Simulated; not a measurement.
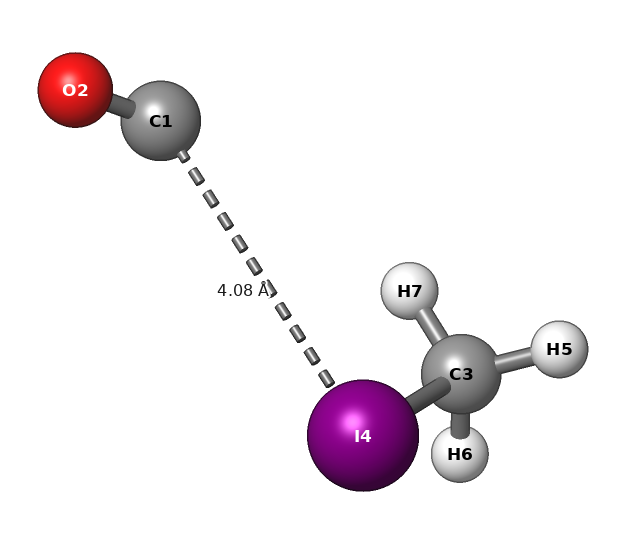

Two molecules or ions; the broken line marks their closest contact (measured against van der Waals radii). Geometry: a pair of rigid molecules at a changed separation. Program: an electronic-structure code.

Question: Which two species are they?

Answer: CO and CH3I (`CI.[C-]#[O+]`).

Give the counterpoise-corrected interaction energy (kJ/mol, monomers kept as in the pair) with RHF-CCSD(T) (frozen core)/def2-TZVPPD; ωB97M-V/def2-TZVPPD.

| level | interaction energy (kJ/mol) |
| --- | --- |
| RHF-CCSD(T) (frozen core)/def2-TZVPPD | −4.2 |
| ωB97M-V/def2-TZVPPD | −4.8 |

Time and hardware: 6 timed runs behind this (inputs of 2 to 7 atoms) took 2.6 to 77 s of wall time each (median 9.1 s), on 4 threads of Intel Xeon Platinum 8488C. The hosts were shared, and the program was a development build.
